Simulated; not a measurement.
**BSiH$_{3}$BrCl: molecular dynamics (part 1 of 4)**

- system: BSiH$_{3}$BrCl, SMILES Cl[SiH2]BBr
- method: RKS CAM-B3LYP/def2-SVP

It belongs to a series of runs on one base structure; here: dynamics from the start. Figures and captions count atoms from 1; the log counts them from 0 in places.

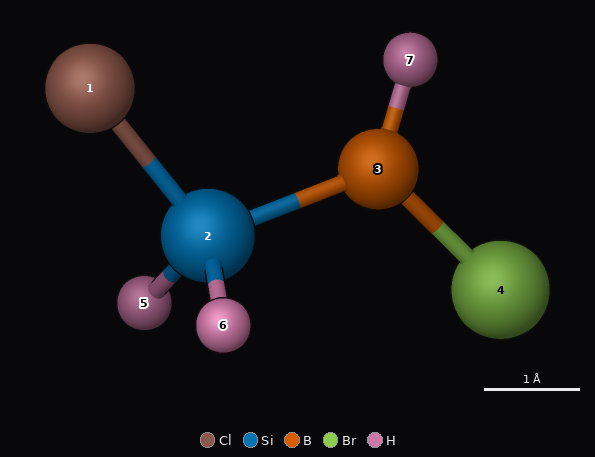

Figure 1. The structure as given in the input (ball-and-stick view, seen at a tilt; atoms are numbered from 1 in the order of the input). Bond lengths as drawn: B–Br 1.90 Å, B–H 1.20 Å, B–Si 2.01 Å, Cl–Si 2.08 Å and H–Si 1.49 Å.

### The input
```yaml
crystal:
  periodic: [false, false, false]
  atoms:
    - { symbol: Cl, position_ang: [0.233889, 2.489843, 0.250586] }
    - { symbol: Si, position_ang: [-0.564758, 0.572152, 0.169886] }
    - { symbol: B, position_ang: [0.85738, -0.787509, -0.259294] }
    - { symbol: Br, position_ang: [0.327178, -2.609458, -0.357477] }
    - { symbol: H, position_ang: [-1.624156, 0.552818, -0.873898] }
    - { symbol: H, position_ang: [-1.185429, 0.270881, 1.487345] }
    - { symbol: H, position_ang: [2.017295, -0.556626, -0.462948] }
basis:
  gaussian: { orbitals: def2-SVP }
hamiltonian:
  xc: cam_b3lyp
md:
  timestep: 0.25
  n_steps: 150
  ensemble: nve
  temperature: 400.0
  initial_velocities: maxwell_boltzmann
  seed: 634438
```

Run on 2 threads of Arm Neoverse N1, 16 GiB of memory available, shared host.

Launch command:
```bash
dft run input.yaml --threads 2 --pin off --max-ram 3072MiB --backend cpu --events-out ev --progress --plain --runs-dir out
```

### What the program printed
```
Engine: dft, aarch64-unknown-linux-gnu
Functional definition: CAM-B3LYP
  parameter alpha = 0.19
  parameter beta = 0.46
  parameter omega = 0.33/bohr
  parameter ac = 0.81
  exchange = (1 - alpha - beta)*b88_x + beta*b88_x_sr(omega) + alpha*exact_x + beta*exact_x_lr(omega)
  correlation = (1 - ac)*vwn5_c + ac*lyp_c
1001 factors; integrals over basis functions are off by at most 4.4e-4 eV
325 factors; integrals over basis functions are off by at most 1.0e-6 eV
mean field evaluation 1: about -91160.6449 eV, gradient 1.2e1 eV
mean field evaluation 2: about -91160.9303 eV, gradient 7.1e0 eV
mean field evaluation 4: about -91161.0472 eV, gradient 2.3e-1 eV
mean field evaluation 8: about -91161.0556 eV, gradient 5.3e-3 eV
mean field -91161.05555570 eV, -3350.1070004893 hartree, gradient 6.1e-5 eV, S^2 0.000000; 0 other end points of the search recorded, 0 dependent functions left out
the calculation of the forces begins
reference -91161.05568024 eV, -3350.1070050658 hartree; 37, 37 occupied and 60, 60 virtual orbitals, 1001 factors
md step     0: t =     0.00 fs  T =   400.0 K  F+E_penalty+E_count = -91161.05555570 eV  E_kin = 0.258520 eV  conserved = -91160.79703571 eV  (24 SCF iters)
these checks for a lower state are left out or cut short: starts, cluster_reference, orbital_swaps, neighbouring_geometries, increment
1001 factors; integrals over basis functions are off by at most 4.4e-4 eV
325 factors; integrals over basis functions are off by at most 1.0e-6 eV
mean field evaluation 16: about -91161.0548 eV, gradient 2.7e-1 eV
mean field -91161.05497837 eV, -3350.1069792728 hartree, gradient 2.3e-5 eV, S^2 0.000000; 0 other end points of the search recorded, 0 dependent functions left out
the calculation of the forces begins
reference -91161.05510291 eV, -3350.1069838493 hartree; 37, 37 occupied and 60, 60 virtual orbitals, 1001 factors
md step     1: t =     0.25 fs  T =   399.1 K  F+E_penalty+E_count = -91161.05497837 eV  E_kin = 0.257944 eV  conserved = -91160.79703468 eV  (25 SCF iters)
[... from here on the SCF iterations and repeated set-up lines of each step are left out, up to the last step ...]
md step     2: t =     0.50 fs  T =   396.4 K  F+E_penalty+E_count = -91161.05325575 eV  E_kin = 0.256224 eV  conserved = -91160.79703129 eV  (25 SCF iters)
md step     3: t =     0.75 fs  T =   392.1 K  F+E_penalty+E_count = -91161.05044204 eV  E_kin = 0.253416 eV  conserved = -91160.79702581 eV  (25 SCF iters)
md step     4: t =     1.00 fs  T =   386.2 K  F+E_penalty+E_count = -91161.04662510 eV  E_kin = 0.249607 eV  conserved = -91160.79701854 eV  (25 SCF iters)
md step     5: t =     1.25 fs  T =   378.9 K  F+E_penalty+E_count = -91161.04192209 eV  E_kin = 0.244912 eV  conserved = -91160.79701035 eV  (25 SCF iters)
md step     6: t =     1.50 fs  T =   370.5 K  F+E_penalty+E_count = -91161.03647212 eV  E_kin = 0.239471 eV  conserved = -91160.79700115 eV  (25 SCF iters)
md step     7: t =     1.75 fs  T =   361.2 K  F+E_penalty+E_count = -91161.03043084 eV  E_kin = 0.233440 eV  conserved = -91160.79699082 eV  (25 SCF iters)
md step     8: t =     2.00 fs  T =   351.2 K  F+E_penalty+E_count = -91161.02396469 eV  E_kin = 0.226984 eV  conserved = -91160.79698032 eV  (25 SCF iters)
md step     9: t =     2.25 fs  T =   340.8 K  F+E_penalty+E_count = -91161.01724263 eV  E_kin = 0.220273 eV  conserved = -91160.79697003 eV  (25 SCF iters)
md step    10: t =     2.50 fs  T =   330.3 K  F+E_penalty+E_count = -91161.01043018 eV  E_kin = 0.213470 eV  conserved = -91160.79696034 eV  (25 SCF iters)
md step    11: t =     2.75 fs  T =   319.9 K  F+E_penalty+E_count = -91161.00368358 eV  E_kin = 0.206732 eV  conserved = -91160.79695156 eV  (25 SCF iters)
md step    12: t =     3.00 fs  T =   309.8 K  F+E_penalty+E_count = -91160.99714454 eV  E_kin = 0.200201 eV  conserved = -91160.79694395 eV  (25 SCF iters)
md step    13: t =     3.25 fs  T =   300.2 K  F+E_penalty+E_count = -91160.99093599 eV  E_kin = 0.193998 eV  conserved = -91160.79693773 eV  (25 SCF iters)
md step    14: t =     3.50 fs  T =   291.2 K  F+E_penalty+E_count = -91160.98515865 eV  E_kin = 0.188226 eV  conserved = -91160.79693303 eV  (25 SCF iters)
md step    15: t =     3.75 fs  T =   283.1 K  F+E_penalty+E_count = -91160.97988874 eV  E_kin = 0.182959 eV  conserved = -91160.79692994 eV  (25 SCF iters)
md step    16: t =     4.00 fs  T =   275.8 K  F+E_penalty+E_count = -91160.97517656 eV  E_kin = 0.178248 eV  conserved = -91160.79692848 eV  (25 SCF iters)
md step    17: t =     4.25 fs  T =   269.4 K  F+E_penalty+E_count = -91160.97104607 eV  E_kin = 0.174117 eV  conserved = -91160.79692862 eV  (25 SCF iters)
md step    18: t =     4.50 fs  T =   263.9 K  F+E_penalty+E_count = -91160.96749539 eV  E_kin = 0.170565 eV  conserved = -91160.79693030 eV  (25 SCF iters)
md step    19: t =     4.75 fs  T =   259.3 K  F+E_penalty+E_count = -91160.96449794 eV  E_kin = 0.167565 eV  conserved = -91160.79693337 eV  (27 SCF iters)
md step    20: t =     5.00 fs  T =   255.4 K  F+E_penalty+E_count = -91160.96200455 eV  E_kin = 0.165067 eV  conserved = -91160.79693770 eV  (25 SCF iters)
md step    21: t =     5.25 fs  T =   252.2 K  F+E_penalty+E_count = -91160.95994580 eV  E_kin = 0.163003 eV  conserved = -91160.79694307 eV  (25 SCF iters)
md step    22: t =     5.50 fs  T =   249.6 K  F+E_penalty+E_count = -91160.95823526 eV  E_kin = 0.161286 eV  conserved = -91160.79694932 eV  (25 SCF iters)
md step    23: t =     5.75 fs  T =   247.3 K  F+E_penalty+E_count = -91160.95677277 eV  E_kin = 0.159817 eV  conserved = -91160.79695618 eV  (25 SCF iters)
md step    24: t =     6.00 fs  T =   245.2 K  F+E_penalty+E_count = -91160.95544838 eV  E_kin = 0.158485 eV  conserved = -91160.79696341 eV  (25 SCF iters)
md step    25: t =     6.25 fs  T =   243.2 K  F+E_penalty+E_count = -91160.95414651 eV  E_kin = 0.157176 eV  conserved = -91160.79697075 eV  (25 SCF iters)
md step    26: t =     6.50 fs  T =   241.0 K  F+E_penalty+E_count = -91160.95275030 eV  E_kin = 0.155772 eV  conserved = -91160.79697792 eV  (26 SCF iters)
md step    27: t =     6.75 fs  T =   238.5 K  F+E_penalty+E_count = -91160.95114622 eV  E_kin = 0.154162 eV  conserved = -91160.79698461 eV  (26 SCF iters)
md step    28: t =     7.00 fs  T =   235.6 K  F+E_penalty+E_count = -91160.94922831 eV  E_kin = 0.152238 eV  conserved = -91160.79699002 eV  (26 SCF iters)
md step    29: t =     7.25 fs  T =   232.0 K  F+E_penalty+E_count = -91160.94690450 eV  E_kin = 0.149910 eV  conserved = -91160.79699435 eV  (27 SCF iters)
md step    30: t =     7.50 fs  T =   227.6 K  F+E_penalty+E_count = -91160.94410036 eV  E_kin = 0.147102 eV  conserved = -91160.79699788 eV  (26 SCF iters)
md step    31: t =     7.75 fs  T =   222.4 K  F+E_penalty+E_count = -91160.94076234 eV  E_kin = 0.143763 eV  conserved = -91160.79699981 eV  (26 SCF iters)
md step    32: t =     8.00 fs  T =   216.4 K  F+E_penalty+E_count = -91160.93686328 eV  E_kin = 0.139863 eV  conserved = -91160.79699994 eV  (26 SCF iters)
md step    33: t =     8.25 fs  T =   209.5 K  F+E_penalty+E_count = -91160.93240515 eV  E_kin = 0.135407 eV  conserved = -91160.79699813 eV  (26 SCF iters)
md step    34: t =     8.50 fs  T =   201.8 K  F+E_penalty+E_count = -91160.92742123 eV  E_kin = 0.130427 eV  conserved = -91160.79699429 eV  (26 SCF iters)
md step    35: t =     8.75 fs  T =   193.4 K  F+E_penalty+E_count = -91160.92197718 eV  E_kin = 0.124989 eV  conserved = -91160.79698845 eV  (26 SCF iters)
md step    36: t =     9.00 fs  T =   184.4 K  F+E_penalty+E_count = -91160.91617037 eV  E_kin = 0.119190 eV  conserved = -91160.79698066 eV  (26 SCF iters)
md step    37: t =     9.25 fs  T =   175.1 K  F+E_penalty+E_count = -91160.91012806 eV  E_kin = 0.113157 eV  conserved = -91160.79697130 eV  (26 SCF iters)
md step    38: t =     9.50 fs  T =   165.6 K  F+E_penalty+E_count = -91160.90400294 eV  E_kin = 0.107042 eV  conserved = -91160.79696062 eV  (23 SCF iters)
md step    39: t =     9.75 fs  T =   156.3 K  F+E_penalty+E_count = -91160.89796799 eV  E_kin = 0.101019 eV  conserved = -91160.79694923 eV  (23 SCF iters)
md step    40: t =    10.00 fs  T =   147.4 K  F+E_penalty+E_count = -91160.89220864 eV  E_kin = 0.095271 eV  conserved = -91160.79693752 eV  (23 SCF iters)
md step    41: t =    10.25 fs  T =   139.2 K  F+E_penalty+E_count = -91160.88691443 eV  E_kin = 0.089988 eV  conserved = -91160.79692610 eV  (27 SCF iters)
md step    42: t =    10.50 fs  T =   132.1 K  F+E_penalty+E_count = -91160.88226950 eV  E_kin = 0.085354 eV  conserved = -91160.79691556 eV  (23 SCF iters)
md step    43: t =    10.75 fs  T =   126.2 K  F+E_penalty+E_count = -91160.87844287 eV  E_kin = 0.081536 eV  conserved = -91160.79690655 eV  (23 SCF iters)
md step    44: t =    11.00 fs  T =   121.7 K  F+E_penalty+E_count = -91160.87557896 eV  E_kin = 0.078679 eV  conserved = -91160.79689959 eV  (23 SCF iters)
md step    45: t =    11.25 fs  T =   119.0 K  F+E_penalty+E_count = -91160.87378934 eV  E_kin = 0.076894 eV  conserved = -91160.79689509 eV  (23 SCF iters)
md step    46: t =    11.50 fs  T =   118.0 K  F+E_penalty+E_count = -91160.87314603 eV  E_kin = 0.076253 eV  conserved = -91160.79689334 eV  (23 SCF iters)
md step    47: t =    11.75 fs  T =   118.8 K  F+E_penalty+E_count = -91160.87367715 eV  E_kin = 0.076783 eV  conserved = -91160.79689446 eV  (23 SCF iters)
md step    48: t =    12.00 fs  T =   121.4 K  F+E_penalty+E_count = -91160.87536502 eV  E_kin = 0.078467 eV  conserved = -91160.79689840 eV  (23 SCF iters)
md step    49: t =    12.25 fs  T =   125.7 K  F+E_penalty+E_count = -91160.87814707 eV  E_kin = 0.081242 eV  conserved = -91160.79690492 eV  (23 SCF iters)
md step    50: t =    12.50 fs  T =   131.5 K  F+E_penalty+E_count = -91160.88191946 eV  E_kin = 0.085006 eV  conserved = -91160.79691364 eV  (23 SCF iters)
md step    51: t =    12.75 fs  T =   138.7 K  F+E_penalty+E_count = -91160.88654308 eV  E_kin = 0.089619 eV  conserved = -91160.79692410 eV  (23 SCF iters)
md step    52: t =    13.00 fs  T =   146.9 K  F+E_penalty+E_count = -91160.89185128 eV  E_kin = 0.094916 eV  conserved = -91160.79693568 eV  (23 SCF iters)
md step    53: t =    13.25 fs  T =   155.8 K  F+E_penalty+E_count = -91160.89765924 eV  E_kin = 0.100711 eV  conserved = -91160.79694777 eV  (23 SCF iters)
md step    54: t =    13.50 fs  T =   165.3 K  F+E_penalty+E_count = -91160.90377360 eV  E_kin = 0.106814 eV  conserved = -91160.79695973 eV  (26 SCF iters)
md step    55: t =    13.75 fs  T =   174.9 K  F+E_penalty+E_count = -91160.91000223 eV  E_kin = 0.113031 eV  conserved = -91160.79697098 eV  (26 SCF iters)
md step    56: t =    14.00 fs  T =   184.4 K  F+E_penalty+E_count = -91160.91616320 eV  E_kin = 0.119182 eV  conserved = -91160.79698114 eV  (26 SCF iters)
md step    57: t =    14.25 fs  T =   193.6 K  F+E_penalty+E_count = -91160.92209231 eV  E_kin = 0.125103 eV  conserved = -91160.79698968 eV  (26 SCF iters)
md step    58: t =    14.50 fs  T =   202.2 K  F+E_penalty+E_count = -91160.92764968 eV  E_kin = 0.130653 eV  conserved = -91160.79699650 eV  (26 SCF iters)
md step    59: t =    14.75 fs  T =   210.0 K  F+E_penalty+E_count = -91160.93272355 eV  E_kin = 0.135722 eV  conserved = -91160.79700129 eV  (26 SCF iters)
md step    60: t =    15.00 fs  T =   217.0 K  F+E_penalty+E_count = -91160.93723332 eV  E_kin = 0.140229 eV  conserved = -91160.79700411 eV  (26 SCF iters)
md step    61: t =    15.25 fs  T =   223.0 K  F+E_penalty+E_count = -91160.94112993 eV  E_kin = 0.144125 eV  conserved = -91160.79700501 eV  (26 SCF iters)
md step    62: t =    15.50 fs  T =   228.1 K  F+E_penalty+E_count = -91160.94439526 eV  E_kin = 0.147391 eV  conserved = -91160.79700412 eV  (25 SCF iters)
md step    63: t =    15.75 fs  T =   232.1 K  F+E_penalty+E_count = -91160.94703998 eV  E_kin = 0.150038 eV  conserved = -91160.79700162 eV  (26 SCF iters)
md step    64: t =    16.00 fs  T =   235.3 K  F+E_penalty+E_count = -91160.94910111 eV  E_kin = 0.152103 eV  conserved = -91160.79699830 eV  (26 SCF iters)
md step    65: t =    16.25 fs  T =   237.7 K  F+E_penalty+E_count = -91160.95063613 eV  E_kin = 0.153643 eV  conserved = -91160.79699338 eV  (26 SCF iters)
md step    66: t =    16.50 fs  T =   239.4 K  F+E_penalty+E_count = -91160.95172209 eV  E_kin = 0.154734 eV  conserved = -91160.79698766 eV  (26 SCF iters)
md step    67: t =    16.75 fs  T =   240.6 K  F+E_penalty+E_count = -91160.95244953 eV  E_kin = 0.155468 eV  conserved = -91160.79698193 eV  (26 SCF iters)
md step    68: t =    17.00 fs  T =   241.3 K  F+E_penalty+E_count = -91160.95291673 eV  E_kin = 0.155941 eV  conserved = -91160.79697540 eV  (26 SCF iters)
md step    69: t =    17.25 fs  T =   241.8 K  F+E_penalty+E_count = -91160.95322862 eV  E_kin = 0.156260 eV  conserved = -91160.79696881 eV  (26 SCF iters)
md step    70: t =    17.50 fs  T =   242.2 K  F+E_penalty+E_count = -91160.95349073 eV  E_kin = 0.156528 eV  conserved = -91160.79696242 eV  (26 SCF iters)
md step    71: t =    17.75 fs  T =   242.7 K  F+E_penalty+E_count = -91160.95380587 eV  E_kin = 0.156849 eV  conserved = -91160.79695644 eV  (26 SCF iters)
md step    72: t =    18.00 fs  T =   243.4 K  F+E_penalty+E_count = -91160.95427080 eV  E_kin = 0.157320 eV  conserved = -91160.79695105 eV  (26 SCF iters)
md step    73: t =    18.25 fs  T =   244.5 K  F+E_penalty+E_count = -91160.95497301 eV  E_kin = 0.158027 eV  conserved = -91160.79694642 eV  (26 SCF iters)
md step    74: t =    18.50 fs  T =   246.1 K  F+E_penalty+E_count = -91160.95598790 eV  E_kin = 0.159045 eV  conserved = -91160.79694270 eV  (26 SCF iters)
md step    75: t =    18.75 fs  T =   248.2 K  F+E_penalty+E_count = -91160.95737623 eV  E_kin = 0.160436 eV  conserved = -91160.79694003 eV  (26 SCF iters)
md step    76: t =    19.00 fs  T =   251.0 K  F+E_penalty+E_count = -91160.95918192 eV  E_kin = 0.162243 eV  conserved = -91160.79693852 eV  (25 SCF iters)
md step    77: t =    19.25 fs  T =   254.5 K  F+E_penalty+E_count = -91160.96143023 eV  E_kin = 0.164492 eV  conserved = -91160.79693824 eV  (25 SCF iters)
md step    78: t =    19.50 fs  T =   258.7 K  F+E_penalty+E_count = -91160.96412637 eV  E_kin = 0.167187 eV  conserved = -91160.79693927 eV  (25 SCF iters)
md step    79: t =    19.75 fs  T =   263.5 K  F+E_penalty+E_count = -91160.96725454 eV  E_kin = 0.170313 eV  conserved = -91160.79694162 eV  (25 SCF iters)
md step    80: t =    20.00 fs  T =   269.0 K  F+E_penalty+E_count = -91160.97077752 eV  E_kin = 0.173832 eV  conserved = -91160.79694528 eV  (26 SCF iters)
md step    81: t =    20.25 fs  T =   274.9 K  F+E_penalty+E_count = -91160.97463689 eV  E_kin = 0.177687 eV  conserved = -91160.79695020 eV  (26 SCF iters)
md step    82: t =    20.50 fs  T =   281.3 K  F+E_penalty+E_count = -91160.97875378 eV  E_kin = 0.181798 eV  conserved = -91160.79695618 eV  (26 SCF iters)
md step    83: t =    20.75 fs  T =   287.9 K  F+E_penalty+E_count = -91160.98303089 eV  E_kin = 0.186068 eV  conserved = -91160.79696329 eV  (26 SCF iters)
md step    84: t =    21.00 fs  T =   294.6 K  F+E_penalty+E_count = -91160.98735414 eV  E_kin = 0.190383 eV  conserved = -91160.79697122 eV  (26 SCF iters)
md step    85: t =    21.25 fs  T =   301.1 K  F+E_penalty+E_count = -91160.99159618 eV  E_kin = 0.194616 eV  conserved = -91160.79697973 eV  (26 SCF iters)
md step    86: t =    21.50 fs  T =   307.3 K  F+E_penalty+E_count = -91160.99562026 eV  E_kin = 0.198632 eV  conserved = -91160.79698858 eV  (27 SCF iters)
md step    87: t =    21.75 fs  T =   313.0 K  F+E_penalty+E_count = -91160.99928457 eV  E_kin = 0.202287 eV  conserved = -91160.79699743 eV  (27 SCF iters)
md step    88: t =    22.00 fs  T =   317.9 K  F+E_penalty+E_count = -91161.00244697 eV  E_kin = 0.205442 eV  conserved = -91160.79700541 eV  (27 SCF iters)
md step    89: t =    22.25 fs  T =   321.8 K  F+E_penalty+E_count = -91161.00497271 eV  E_kin = 0.207960 eV  conserved = -91160.79701318 eV  (27 SCF iters)
md step    90: t =    22.50 fs  T =   324.5 K  F+E_penalty+E_count = -91161.00673662 eV  E_kin = 0.209717 eV  conserved = -91160.79701933 eV  (27 SCF iters)
md step    91: t =    22.75 fs  T =   325.9 K  F+E_penalty+E_count = -91161.00763322 eV  E_kin = 0.210609 eV  conserved = -91160.79702455 eV  (27 SCF iters)
md step    92: t =    23.00 fs  T =   325.8 K  F+E_penalty+E_count = -91161.00757870 eV  E_kin = 0.210551 eV  conserved = -91160.79702800 eV  (27 SCF iters)
```

Time and hardware: the CAM-B3LYP/def2-SVP dynamics run behind this (7 atoms in its input) took 11 min of wall time on 2 threads of Arm Neoverse N1. The machine was shared, and the program was a development build.
